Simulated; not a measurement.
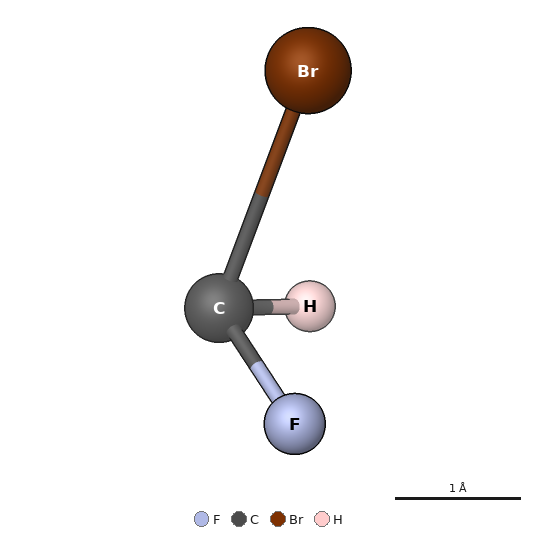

Depth is shown by fading: the farther an atom, the more it takes the colour of the background. Charge −1, singlet. Computed geometry: PBE0-D4/def2-TZVPD optimisation. No frequency run is at hand to confirm it as a minimum. Masses are those of the most abundant isotopes; constants are for the rigid equilibrium geometry.

Classify the rotor and give the rotational constants (GHz).

Answer. An asymmetric top (C1): A = 41.2, B = 3.42, C = 3.20 GHz. Ray's parameter κ is −0.99, close to the prolate limit.

Time and hardware: the PBE0-D4/def2-TZVPD relaxation behind this (4 atoms in its input) took 22 s (wall time) on 2 threads of Arm Neoverse V2. The host was shared with other jobs. The program was a development build.
